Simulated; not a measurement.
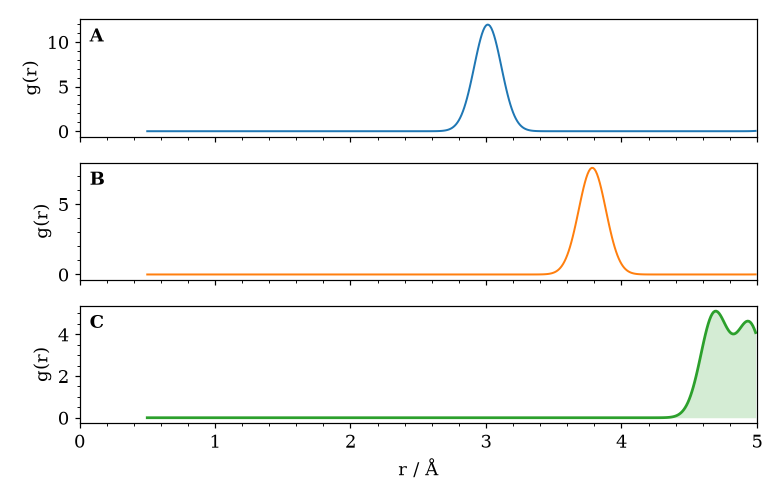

Calculated partial radial distribution functions of AcSe, each distance broadened by a Gaussian of σ = 0.10 Å. Basis of the simulation: the geometry relaxed at fixed volume with the program, DFT PBEsol, scalar-relativistic, plane waves, PAW; the starting structure was generated, so it need not be a known form of this composition.

```xyz
4
Lattice="5.3627 0.0000 0.0000 0.0000 5.3627 0.0000 0.0000 0.0000 5.9521" Properties=species:S:1:pos:R:3 pbc="T T T"
Ac    2.6814    0.0000    1.3834
Ac    0.0000    2.6814    4.5687
Se    0.0000    0.0000    0.0000
Se    2.6814    2.6814    0.0000
```

Assign each lettered curve to its atom pair.

Answer. panel A is Ac–Se (first distance 3.02 Å); panel B is Se–Se (first distance 3.79 Å); panel C is Ac–Ac (first distance 4.69 Å).

Tabulate the first and second shells, merging distances less than 0.12 Å apart and averaging over sites.

Answer.
```json
{"pair": "Ac–Se", "first shell (Å)": "3.02", "neighbours in it": "4 Se per Ac", "second shell (Å)": "beyond the range", "neighbours in the second": "–"}
{"pair": "Se–Se", "first shell (Å)": "3.79", "neighbours in it": "4 Se per Se", "second shell (Å)": "beyond the range", "neighbours in the second": "–"}
{"pair": "Ac–Ac", "first shell (Å)": "4.69", "neighbours in it": "4 Ac per Ac", "second shell (Å)": "4.95", "neighbours in the second": "4"}
```

The PBEsol fixed-volume relaxation behind this (4 atoms in its input) took 46 s of wall time on 4 threads (processor not recorded). The program was a development build.
